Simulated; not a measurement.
# A bilayer of two GaP sheets of the honeycomb type: two sheets slid over each other

Aim: map the energy of a bilayer of two GaP sheets of the honeycomb type (4 atoms in the cell) over two coordinates, and find its wells, ridges and stiffness.

Method: DFT PBE+D3(BJ), scalar-relativistic, plane waves, PAW.

4 further runs of the same task are left out: 4 set aside as unsound or not needed.

**1. The starting structure**

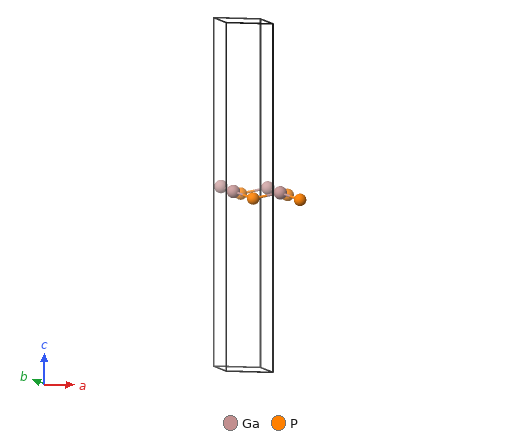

The starting structure, seen slightly off an axis (gallium pink, phosphorus orange). 2×2×1 cells are drawn.

As a file:

```cif
data_structure
_symmetry_space_group_name_H-M 'P 1'
_symmetry_Int_Tables_number 1
_cell_length_a 3.8812
_cell_length_b 3.8812
_cell_length_c 28.0000
_cell_angle_alpha 90.000
_cell_angle_beta 90.000
_cell_angle_gamma 120.000
_cell_volume 365.28
loop_
_atom_site_label
_atom_site_type_symbol
_atom_site_fract_x
_atom_site_fract_y
_atom_site_fract_z
_atom_site_occupancy
Ga1 Ga 0.33333 0.66667 0.50709 1
P1 P 0.66667 0.33333 0.49291 1
```

This sheet was relaxed beforehand with the same method; its gap on the mesh is 1.76 eV.

**2. The lower layer alone in the bilayer's cell**

The cell repeats along c, and a dipole correction in the vacuum removes the field between the copies.

input.yaml reads:

```yaml
crystal:
  lattice:
    - [3.881207903, 0.0, 0.0]
    - [-1.9406039515, 3.3612246414, 0.0]
    - [0.0, 0.0, 18.2936108563]
  atoms:
    - { symbol: Ga, position: [0.3333333333, 0.6666666667, 0.2676784516] }
    - { symbol: P, position: [0.6666666667, 0.3333333333, 0.2459875218] }
basis:
  ecutwfc: 420
kpoints:
  mp_grid: { grid: [9, 9, 1] }
hamiltonian:
  xc: pbe
  pseudopotentials: { kind: paw, paw: { folder: soft_1 } }
  dispersion: d3bj
scf:
  occupations: { method: gaussian, width: 0.05 }
output:
  forces: true
  eigenvalues: true
efield:
  axis: 3
  dipole_correction: true
  ramp_width: 0.04
```

Command:

```
$ dft run input.yaml --threads 1 --pin off --max-ram 3072MiB --backend cpu --events-out ev --progress --plain --runs-dir out
```

Log:

```text
[... 34 lines left out ...]
SCF 1 converged in 8 iterations: F = -4538.952108 eV  dr2 = 5.96e-8
SCF converged after 8 iterations
Free energy (F): -4538.952108 eV
Harris-Foulkes:  -4538.952108 eV  (|F-HF|=1.51e-8)
Internal energy: -4538.952108 eV  (E = F + TS)
E sigma→0 (E₀):  -4538.952108 eV
Fermi energy:    -2.416032 eV
Dipole field:    D = 0.044185 V/Å  (p = 0.058274 e·Å, saw-weighted, corrected)
Work function:   Φ+ = 4.0523 eV   Φ− = 4.8606 eV
Levels:          The Fermi level and band energies are counted from a zero that moves with the ramp; work functions are not
--- Per-component energies (eV) ---
  E_band       = -238.284507
  E_kinetic    = 178.685922
  E_local      = -7142.271651  (includes V_loc(G=0)·N_el)
  E_nonlocal   = -61.257383
  E_hartree    = 3657.161775
  E_xc         = -135.140945
  E_vxc        = -115.369440  (∫ρ·V_xc dr)
  E_paw        = -2548.362406  (= ΣΔE_a)
  E_vpaw       = -412.324605  (= ΣTr[D̂ρ^β])
  E_aug_tail   = -0.000213  (compensation charges beyond the density's cutoff)
  E_efield     = 0.001287  (sawtooth field / dipole correction)
  E_vefield    = -0.067556  (∫n·V_field dr)
  E_ewald      = 1512.490249
  E_disp       = -0.258746  (pairwise vdW)
  E_smearing   = -0.000000  (= −TS)
  E_closure    = 0.000000  (closes the sum)
  Σ components = -4538.952108   (vs F -4538.952108, Δ=0.00e0)
--- Forces (eV/Å), atoms counted from 1 ---
  atom   1  Ga     0.00000000     0.00000000    -0.00146234
  atom   2  P      0.00000000     0.00000000     0.00133026
  max |Σ_I F_I| component: 1.32e-4 eV/Å
--- Band table (eV; the first three rows and the last of 12) ---
  k-point 0: bands = ["-17.8067", "-17.6769", "-17.6769", "-17.6145", "-17.6145", "-14.3205", "-5.5958", "-3.7276", "-3.7276", "-1.5367", "0.4816", "1.5832", "1.5832"]
  k-point 1: bands = ["-17.8002", "-17.6801", "-17.6725", "-17.6165", "-17.6127", "-14.1934", "-5.5715", "-4.7421", "-3.9654", "-0.7136", "0.6204", "1.5490", "2.0541"]
  k-point 2: bands = ["-17.7867", "-17.6862", "-17.6633", "-17.6213", "-17.6064", "-13.8217", "-6.7152", "-4.9271", "-4.4588", "-0.4176", "0.6465", "2.1202", "2.4814"]
  k-point 11: bands = ["-17.7485", "-17.6997", "-17.6575", "-17.6252", "-17.5954", "-12.2513", "-9.4801", "-6.8932", "-3.2964", "-1.1120", "2.4464", "2.9574", "4.4050"]
```

Run time: 10 s. Hardware: 1 thread of Arm Neoverse N1, shared host; peak memory 0.36 GiB.

From the log: gap on the mesh 1.76 eV; ionisation potential 4.93 eV (top face), 5.74 eV (bottom face); electron affinity 3.17 eV (top face), 3.98 eV (bottom face); dipole along +c 0.058 e·Å per cell.

**3. Plan of the scan**

Atoms count from 1 in the order of the input.

The upper layer of a bilayer is slid over the lower one; relaxed at each slide: nothing; the origin of the map has P4 above Ga1; the distance between the facing planes is held at 3.96 Å.

First coordinate, slide of the upper layer along the first cell vector, from P4 above Ga1: 6 values from 0.000 to 0.833, periodic. Second coordinate, slide of the upper layer along the second cell vector, from P4 above Ga1: 6 values from 0.000 to 0.833, periodic.

Nothing else is relaxed. Points are written as (first, second).

The two vectors of the plane (Å): (3.881, 0.000, 0.000); (-1.941, 3.361, 0.000).

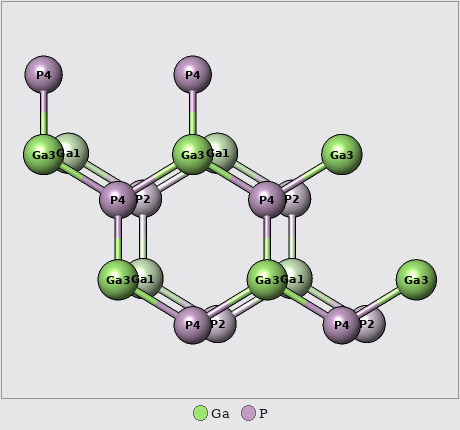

The geometry at (0/6, 2/6) of the map's two axes.

Of the runs on the grid, 8 are shown in the steps below; the others differ only in the two coordinates.

**4. The run at (0/6, 0/6) of the map's two axes**

Edit input.yaml of step 2 so:

```diff
@@ -8,2 +8,4 @@
     - { symbol: P, position: [0.6666666667, 0.3333333333, 0.2459875218] }
+    - { symbol: Ga, position: [0.0, 1.0, 0.5058384006] }
+    - { symbol: P, position: [0.3333333333, 0.6666666667, 0.4841474708] }
 basis:
```

Command:

```
$ dft run input.yaml --threads 1 --pin off --max-ram 3072MiB --backend cpu --events-out ev --progress --plain --runs-dir out
```

Log:

```text
Warning: RAYON_NUM_THREADS=1 ignored (pool sized by the plan → 1); use --threads N
Engine: dft, aarch64-unknown-linux-gnu
Pseudopotentials: kind: paw
Pseudopotential: Ga, paw, valence charge 13, recommended cutoff 420 eV (normal), <dir>
Pseudopotential: P, paw, valence charge 5, recommended cutoff 420 eV (normal), <dir>
Functional definition: PBE
  parameter kappa = 0.804
  parameter beta = 0.06672455060314922
  exchange = pbe_x(kappa = kappa, mu = beta*pi^2/3)
  correlation = pbe_c(beta = beta)
Crystal: 4 atoms, lattice volume = 238.651 Å³
Basis set: ecut = 420 eV, 4729 PW (Γ), exchange–correlation on 54×54×250 points (8 copies of the dense FFT grid, shifted against one another)
Bands: 22, of which v1, the nominal top of the filled ones, is band 18 counted from 1 (17 counted from 0)
Symmetry: 6 space group operations
Space group: P3m1 (ITA 156), of the structure as read, at distance tolerance 6.2e-5 Å
k-points: 12 of 81 (time reversal used)
Non-local potential: Ga, projectors of the file, l = 0: 2, l = 1: 2, l = 2: 3, l = 3: 1
Non-local potential: P, projectors of the file, l = 0: 2, l = 1: 2, l = 2: 1
PAW form: soft (Blöchl's): semilocal exchange-correlation on the pseudo side does not see the compensation charge
PAW one-centre angular grid: Ga, 590 points (default); XC on 64 Gauss nodes
PAW one-centre angular grid: P, 110 points (default); XC on 64 Gauss nodes
Initial density: superposition of atomic densities (neutral atoms: chi_scale 0, normalization atom)
Initial wavefunctions: pseudopotential atomic-orbital guess
Functional: x = pbe(κ = 0.804, μ = 0.2195149727645171), c = pbe(β = 0.06672455060314922)
SCF iter   1: F=—  HF=-9079.003502 eV  |F-HF|=—  |Δ(HF+E_count)|=         —  Δρ=2.97e-2  dr2=3.35e0  ethr=3.10e-3  p=-0.000 e·Å  D=-7.83e-6 V/Å  ΔV_dip=0.00 eV  dr2_dipole=2.08e-1  V_vac-E_F(+/−)=6.08/6.08 eV  ⟨swp⟩=8.2  Hψ=1638  notcnv=0
efield: sawtooth ramp at fractional position 0.8559 (placed from the atoms, in the widest stretch of the axis that holds none; the zero of the levels goes with the place), width 0.0400; the density the first Hamiltonian is built on has a dipole p = -0.000 e·Å; the dipole correction subtracts the counter field D = -7.83e-6 V/Å, which shifts the + side's vacuum level by +0.00 eV against the − side's; the planar-averaged density in the ramp window peaks in size at 3.8e-6 e/Å³
preconditioner: auto → Resta (q_TF=auto, 1.991 Å⁻¹)  ε∞=2.2  [insulator: Δε(μ)=1.965 eV  Ē_g=12.926 eV  σ=0.050 eV  W_gap=1.00  n_scr=28 (ndim 8)  ℏωp=14.4 eV  f_vac=0.516  D(μ)=0.00/eV (n_scr^D=0)  ε∞_Penn≈2.2  vacuum switching on, ρ_ref=1.2e-2 e/Å³]
SCF iter   2: F=—  HF=-9078.166816 eV  |F-HF|=—  |Δ(HF+E_count)|=   8.37e-1  Δρ=1.38e-2  dr2=4.20e-1  ethr=3.10e-3  p=0.189 e·Å  D=1.43e-1 V/Å  ΔV_dip=-2.62 eV  dr2_dipole=5.39e-2  V_vac-E_F(+/−)=3.73/6.35 eV  ⟨swp⟩=3.8  Hψ=685  notcnv=0
SCF iter   3: F=—  HF=-9078.110883 eV  |F-HF|=—  |Δ(HF+E_count)|=   5.59e-2  Δρ=6.37e-3  dr2=9.92e-2  ethr=1.17e-3  p=0.094 e·Å  D=7.12e-2 V/Å  ΔV_dip=-1.30 eV  dr2_dipole=1.12e-2  V_vac-E_F(+/−)=4.13/5.44 eV  ⟨swp⟩=3.9  Hψ=663  notcnv=0
SCF iter   4: F=—  HF=-9078.100807 eV  |F-HF|=—  |Δ(HF+E_count)|=   1.01e-2  Δρ=1.58e-3  dr2=6.34e-3  ethr=2.76e-4  p=0.136 e·Å  D=1.03e-1 V/Å  ΔV_dip=-1.89 eV  dr2_dipole=7.21e-4  V_vac-E_F(+/−)=3.59/5.48 eV  ⟨swp⟩=3.8  Hψ=534  notcnv=0
SCF iter   5: F=—  HF=-9078.101643 eV  |F-HF|=—  |Δ(HF+E_count)|=   8.36e-4  Δρ=3.19e-4  dr2=3.30e-4  ethr=1.76e-5  p=0.129 e·Å  D=9.76e-2 V/Å  ΔV_dip=-1.79 eV  dr2_dipole=1.39e-5  V_vac-E_F(+/−)=3.57/5.36 eV  ⟨swp⟩=2.1  Hψ=413  notcnv=0
SCF iter   6: F=—  HF=-9078.101810 eV  |F-HF|=—  |Δ(HF+E_count)|=   1.67e-4  Δρ=1.72e-4  dr2=9.19e-5  ethr=9.17e-7  p=0.130 e·Å  D=9.88e-2 V/Å  ΔV_dip=-1.81 eV  dr2_dipole=1.19e-6  V_vac-E_F(+/−)=3.56/5.37 eV  ⟨swp⟩=2.0  Hψ=480  notcnv=0
SCF iter   7: F=—  HF=-9078.101834 eV  |F-HF|=—  |Δ(HF+E_count)|=   2.38e-5  Δρ=6.26e-5  dr2=9.81e-6  ethr=2.55e-7  p=0.130 e·Å  D=9.87e-2 V/Å  ΔV_dip=-1.81 eV  dr2_dipole=1.25e-7  V_vac-E_F(+/−)=3.56/5.36 eV  ⟨swp⟩=2.0  Hψ=457  notcnv=0
SCF iter   8: F=—  HF=-9078.101842 eV  |F-HF|=—  |Δ(HF+E_count)|=   8.43e-6  Δρ=2.02e-5  dr2=1.21e-6  ethr=2.73e-8  p=0.130 e·Å  D=9.87e-2 V/Å  ΔV_dip=-1.81 eV  dr2_dipole=4.11e-8  V_vac-E_F(+/−)=3.56/5.36 eV  ⟨swp⟩=2.0  Hψ=416  notcnv=0
SCF iter   9: F=-9078.101842 eV  HF=-9078.101842 eV  |F-HF|=1.36e-8  |Δ(HF+E_count)|=   1.73e-7  Δρ=3.61e-6  dr2=4.91e-8  ethr=2.78e-10  p=0.130 e·Å  D=9.87e-2 V/Å  ΔV_dip=-1.81 eV  dr2_dipole=1.06e-8  V_vac-E_F(+/−)=3.56/5.36 eV  ⟨swp⟩=6.8  Hψ=1644  notcnv=0
SCF 1 converged in 9 iterations: F = -9078.101842 eV  dr2 = 4.91e-8
SCF converged after 9 iterations
Free energy (F): -9078.101842 eV
Harris-Foulkes:  -9078.101842 eV  (|F-HF|=1.36e-8)
Internal energy: -9078.101842 eV  (E = F + TS)
E sigma→0 (E₀):  -9078.101842 eV
Fermi energy:    -0.383133 eV
Dipole field:    D = 0.098549 V/Å  (p = 0.129973 e·Å, saw-weighted, corrected)
Work function:   Φ+ = 3.5575 eV   Φ− = 5.3603 eV
Levels:          The Fermi level and band energies are counted from a zero that moves with the ramp; work functions are not
--- Per-component energies (eV) ---
  E_band       = -403.566543
  E_kinetic    = 357.359050
  E_local      = -13159.105411  (includes V_loc(G=0)·N_el)
  E_nonlocal   = -122.474772
  E_hartree    = 6788.268968
  E_xc         = -270.328781
  E_vxc        = -230.826454  (∫ρ·V_xc dr)
  E_paw        = -5096.780675  (= ΣΔE_a)
  E_vpaw       = -824.748860  (= ΣTr[D̂ρ^β])
  E_aug_tail   = -0.000423  (compensation charges beyond the density's cutoff)
  E_efield     = 0.006404  (sawtooth field / dipole correction)
  E_vefield    = -0.300029  (∫n·V_field dr)
  E_ewald      = 2425.627239
  E_disp       = -0.673443  (pairwise vdW)
  E_smearing   = -0.000000  (= −TS)
  E_closure    = 0.000000  (closes the sum)
  Σ components = -9078.101842   (vs F -9078.101842, Δ=0.00e0)
--- Forces (eV/Å), atoms counted from 1 ---
  atom   1  Ga     0.00000000     0.00000000     0.13895109
  atom   2  P      0.00000000     0.00000000     0.02623965
  atom   3  Ga    -0.00000000     0.00000000    -0.04997886
  atom   4  P      0.00000000     0.00000000    -0.11513408
  max |Σ_I F_I| component: 7.78e-5 eV/Å
--- Band table (eV; the first three rows and the last of 12) ---
  k-point 0: bands = ["-16.2731", "-16.1434", "-16.1434", "-16.0808", "-16.0808", "-15.2742", "-15.1467", "-15.1467", "-15.0833", "-15.0833", "-12.7961", "-11.7910", "-4.2155", "-2.9330", "-2.2010", "-2.2010", "-1.1986", "-1.1986", "0.0154", "0.9876", "2.0446", "3.1180"]
  k-point 1: bands = ["-16.2666", "-16.1465", "-16.1390", "-16.0827", "-16.0790", "-15.2678", "-15.1497", "-15.1422", "-15.0853", "-15.0817", "-12.6691", "-11.6639", "-4.1638", "-3.3058", "-2.8496", "-2.4384", "-2.2039", "-1.4365", "0.8296", "1.7781", "2.2277", "3.0868"]
  k-point 2: bands = ["-16.2532", "-16.1526", "-16.1297", "-16.0876", "-16.0727", "-15.2548", "-15.1553", "-15.1327", "-15.0902", "-15.0756", "-12.2977", "-11.2923", "-5.1907", "-4.2186", "-3.4898", "-2.9312", "-2.2843", "-1.9302", "1.1153", "1.9789", "2.2842", "3.4630"]
  k-point 11: bands = ["-16.2153", "-16.1656", "-16.1238", "-16.0915", "-16.0618", "-15.2183", "-15.1669", "-15.1262", "-15.0940", "-15.0653", "-10.7312", "-9.7225", "-7.9470", "-6.9552", "-5.3614", "-4.3699", "-1.8538", "-0.7838", "0.4052", "1.4992", "3.9591", "4.3489"]
```

Run time: 16 s. Hardware: 1 thread of Arm Neoverse N1, shared host; peak memory 0.38 GiB.

Read from this run: gap on the mesh 0.80 eV; ionisation potential 3.96 eV (top face), 5.76 eV (bottom face); electron affinity 3.16 eV (top face), 4.96 eV (bottom face); dipole along +c 0.130 e·Å per cell.

**5. The run at (0/6, 2/6) of the map's two axes**

Edit input.yaml of step 4 so:

```diff
@@ -8,4 +8,4 @@
     - { symbol: P, position: [0.6666666667, 0.3333333333, 0.2459875218] }
-    - { symbol: Ga, position: [0.0, 1.0, 0.5058384006] }
-    - { symbol: P, position: [0.3333333333, 0.6666666667, 0.4841474708] }
+    - { symbol: Ga, position: [0.0, 1.3333333333, 0.5058384006] }
+    - { symbol: P, position: [0.3333333333, 1.0, 0.4841474708] }
 basis:
```

Command:

```
$ dft run input.yaml --threads 1 --pin off --max-ram 3072MiB --backend cpu --events-out ev --progress --plain --runs-dir out
```

Log:

```text
Warning: RAYON_NUM_THREADS=1 ignored (pool sized by the plan → 1); use --threads N
Engine: dft, aarch64-unknown-linux-gnu
Pseudopotentials: kind: paw
Pseudopotential: Ga, paw, valence charge 13, recommended cutoff 420 eV (normal), <dir>
Pseudopotential: P, paw, valence charge 5, recommended cutoff 420 eV (normal), <dir>
Functional definition: PBE
  parameter kappa = 0.804
  parameter beta = 0.06672455060314922
  exchange = pbe_x(kappa = kappa, mu = beta*pi^2/3)
  correlation = pbe_c(beta = beta)
Crystal: 4 atoms, lattice volume = 238.651 Å³
Basis set: ecut = 420 eV, 4729 PW (Γ), exchange–correlation on 54×54×250 points (8 copies of the dense FFT grid, shifted against one another)
Bands: 22, of which v1, the nominal top of the filled ones, is band 18 counted from 1 (17 counted from 0)
Symmetry: 1 space group operations
Space group: P1 (ITA 1), of the structure as read, at distance tolerance 6.2e-5 Å
k-points: 41 of 81 (time reversal used)
Non-local potential: Ga, projectors of the file, l = 0: 2, l = 1: 2, l = 2: 3, l = 3: 1
Non-local potential: P, projectors of the file, l = 0: 2, l = 1: 2, l = 2: 1
PAW form: soft (Blöchl's): semilocal exchange-correlation on the pseudo side does not see the compensation charge
PAW one-centre angular grid: Ga, 590 points (default); XC on 64 Gauss nodes
PAW one-centre angular grid: P, 110 points (default); XC on 64 Gauss nodes
Initial density: superposition of atomic densities (neutral atoms: chi_scale 0, normalization atom)
Initial wavefunctions: pseudopotential atomic-orbital guess
Functional: x = pbe(κ = 0.804, μ = 0.2195149727645171), c = pbe(β = 0.06672455060314922)
SCF iter   1: F=—  HF=-9078.973137 eV  |F-HF|=—  |Δ(HF+E_count)|=         —  Δρ=2.97e-2  dr2=3.36e0  ethr=3.10e-3  p=-0.000 e·Å  D=-7.83e-6 V/Å  ΔV_dip=0.00 eV  dr2_dipole=1.79e-1  V_vac-E_F(+/−)=6.04/6.04 eV  ⟨swp⟩=8.8  Hψ=5720  notcnv=0
efield: sawtooth ramp at fractional position 0.8559 (placed from the atoms, in the widest stretch of the axis that holds none; the zero of the levels goes with the place), width 0.0400; the density the first Hamiltonian is built on has a dipole p = -0.000 e·Å; the dipole correction subtracts the counter field D = -7.83e-6 V/Å, which shifts the + side's vacuum level by +0.00 eV against the − side's; the planar-averaged density in the ramp window peaks in size at 3.8e-6 e/Å³
preconditioner: auto → Resta (q_TF=auto, 1.991 Å⁻¹)  ε∞=2.2  [insulator: Δε(μ)=1.832 eV  Ē_g=12.918 eV  σ=0.050 eV  W_gap=1.00  n_scr=28 (ndim 8)  ℏωp=14.4 eV  f_vac=0.516  D(μ)=0.00/eV (n_scr^D=0)  ε∞_Penn≈2.2  vacuum switching on, ρ_ref=1.2e-2 e/Å³]
SCF iter   2: F=—  HF=-9078.133454 eV  |F-HF|=—  |Δ(HF+E_count)|=   8.40e-1  Δρ=1.38e-2  dr2=4.07e-1  ethr=3.10e-3  p=0.174 e·Å  D=1.32e-1 V/Å  ΔV_dip=-2.42 eV  dr2_dipole=4.62e-2  V_vac-E_F(+/−)=3.84/6.25 eV  ⟨swp⟩=3.9  Hψ=2292  notcnv=0
SCF iter   3: F=—  HF=-9078.078154 eV  |F-HF|=—  |Δ(HF+E_count)|=   5.53e-2  Δρ=6.35e-3  dr2=9.29e-2  ethr=1.13e-3  p=0.087 e·Å  D=6.60e-2 V/Å  ΔV_dip=-1.21 eV  dr2_dipole=6.99e-3  V_vac-E_F(+/−)=4.18/5.38 eV  ⟨swp⟩=3.9  Hψ=2252  notcnv=0
SCF iter   4: F=—  HF=-9078.070075 eV  |F-HF|=—  |Δ(HF+E_count)|=   8.08e-3  Δρ=1.55e-3  dr2=5.80e-3  ethr=2.58e-4  p=0.122 e·Å  D=9.27e-2 V/Å  ΔV_dip=-1.70 eV  dr2_dipole=5.34e-4  V_vac-E_F(+/−)=3.69/5.39 eV  ⟨swp⟩=3.9  Hψ=1891  notcnv=0
SCF iter   5: F=—  HF=-9078.070725 eV  |F-HF|=—  |Δ(HF+E_count)|=   6.49e-4  Δρ=2.88e-4  dr2=2.92e-4  ethr=1.61e-5  p=0.116 e·Å  D=8.80e-2 V/Å  ΔV_dip=-1.61 eV  dr2_dipole=2.30e-6  V_vac-E_F(+/−)=3.66/5.27 eV  ⟨swp⟩=3.0  Hψ=1975  notcnv=0
SCF iter   6: F=—  HF=-9078.070920 eV  |F-HF|=—  |Δ(HF+E_count)|=   1.95e-4  Δρ=1.39e-4  dr2=1.38e-4  ethr=8.11e-7  p=0.117 e·Å  D=8.83e-2 V/Å  ΔV_dip=-1.62 eV  dr2_dipole=1.09e-7  V_vac-E_F(+/−)=3.66/5.28 eV  ⟨swp⟩=3.0  Hψ=1857  notcnv=0
SCF iter   7: F=—  HF=-9078.070933 eV  |F-HF|=—  |Δ(HF+E_count)|=   1.31e-5  Δρ=3.20e-5  dr2=2.68e-6  ethr=3.85e-7  p=0.117 e·Å  D=8.85e-2 V/Å  ΔV_dip=-1.62 eV  dr2_dipole=1.73e-8  V_vac-E_F(+/−)=3.65/5.27 eV  ⟨swp⟩=2.0  Hψ=1104  notcnv=0
SCF iter   8: F=—  HF=-9078.070928 eV  |F-HF|=—  |Δ(HF+E_count)|=   4.75e-6  Δρ=2.03e-5  dr2=5.99e-7  ethr=7.43e-9  p=0.117 e·Å  D=8.85e-2 V/Å  ΔV_dip=-1.62 eV  dr2_dipole=4.02e-9  V_vac-E_F(+/−)=3.65/5.27 eV  ⟨swp⟩=2.0  Hψ=1640  notcnv=0
SCF iter   9: F=-9078.070928 eV  HF=-9078.070928 eV  |F-HF|=4.76e-9  |Δ(HF+E_count)|=   5.93e-7  Δρ=3.14e-6  dr2=2.30e-8  ethr=2.78e-10  p=0.117 e·Å  D=8.85e-2 V/Å  ΔV_dip=-1.62 eV  dr2_dipole=2.07e-9  V_vac-E_F(+/−)=3.65/5.27 eV  ⟨swp⟩=5.9  Hψ=5472  notcnv=0
SCF 1 converged in 9 iterations: F = -9078.070928 eV  dr2 = 2.30e-8
SCF converged after 9 iterations
Free energy (F): -9078.070928 eV
Harris-Foulkes:  -9078.070928 eV  (|F-HF|=4.76e-9)
Internal energy: -9078.070928 eV  (E = F + TS)
E sigma→0 (E₀):  -9078.070928 eV
Fermi energy:    -0.379712 eV
Dipole field:    D = 0.088577 V/Å  (p = 0.116821 e·Å, saw-weighted, corrected)
Work function:   Φ+ = 3.6524 eV   Φ− = 5.2728 eV
Levels:          The Fermi level and band energies are counted from a zero that moves with the ramp; work functions are not
--- Per-component energies (eV) ---
  E_band       = -403.625585
  E_kinetic    = 357.420267
  E_local      = -13158.661997  (includes V_loc(G=0)·N_el)
  E_nonlocal   = -122.486639
  E_hartree    = 6787.958187
  E_xc         = -270.344211
  E_vxc        = -230.844240  (∫ρ·V_xc dr)
  E_paw        = -5096.752571  (= ΣΔE_a)
  E_vpaw       = -824.699352  (= ΣTr[D̂ρ^β])
  E_aug_tail   = -0.000428  (compensation charges beyond the density's cutoff)
  E_efield     = 0.005174  (sawtooth field / dipole correction)
  E_vefield    = -0.270835  (∫n·V_field dr)
  E_ewald      = 2425.465501
  E_disp       = -0.674210  (pairwise vdW)
  E_smearing   = -0.000000  (= −TS)
  E_closure    = 0.000000  (closes the sum)
  Σ components = -9078.070928   (vs F -9078.070928, Δ=0.00e0)
--- Forces (eV/Å), atoms counted from 1 ---
  atom   1  Ga    -0.01229076     0.00353291     0.08090695
  atom   2  P      0.02104491     0.03571959     0.01737416
  atom   3  Ga    -0.00523588     0.01581234    -0.03269861
  atom   4  P     -0.00351746    -0.05506478    -0.06560166
  max |Σ_I F_I| component: 1.92e-5 eV/Å
--- Band table (eV; the first three rows and the last of 41) ---
  k-point 0: bands = ["-16.1878", "-16.0591", "-16.0582", "-15.9967", "-15.9952", "-15.3667", "-15.2376", "-15.2375", "-15.1751", "-15.1748", "-12.7110", "-11.8799", "-4.1394", "-3.0057", "-2.1164", "-2.1132", "-1.2886", "-1.2878", "0.0868", "0.9120", "2.1294", "3.1925"]
  k-point 1: bands = ["-16.1815", "-16.0622", "-16.0539", "-15.9972", "-15.9950", "-15.3603", "-15.2406", "-15.2332", "-15.1770", "-15.1730", "-12.5838", "-11.7529", "-4.0778", "-3.2778", "-2.8811", "-2.3544", "-2.2858", "-1.5263", "0.8996", "1.7437", "2.2726", "3.1585"]
  k-point 2: bands = ["-16.1684", "-16.0679", "-16.0445", "-16.0020", "-15.9888", "-15.3469", "-15.2466", "-15.2239", "-15.1819", "-15.1668", "-12.2118", "-11.3813", "-5.1046", "-4.2929", "-3.4351", "-2.8463", "-2.3514", "-2.0198", "1.1859", "2.0196", "2.2456", "3.3304"]
  k-point 40: bands = ["-16.1521", "-16.0720", "-16.0368", "-16.0093", "-15.9731", "-15.3313", "-15.2510", "-15.2155", "-15.1877", "-15.1524", "-11.2671", "-10.4367", "-7.2603", "-6.4388", "-3.9711", "-3.1441", "-2.4738", "-1.4534", "0.9511", "1.6364", "1.9821", "2.6692"]
```

Wall time 48 s (1 thread of Arm Neoverse N1, shared host); peak memory 0.47 GiB.

From the log: gap on the mesh 0.93 eV; ionisation potential 4.12 eV (top face), 5.74 eV (bottom face); electron affinity 3.19 eV (top face), 4.81 eV (bottom face); dipole along +c 0.117 e·Å per cell.

[end of part 1 of 3]
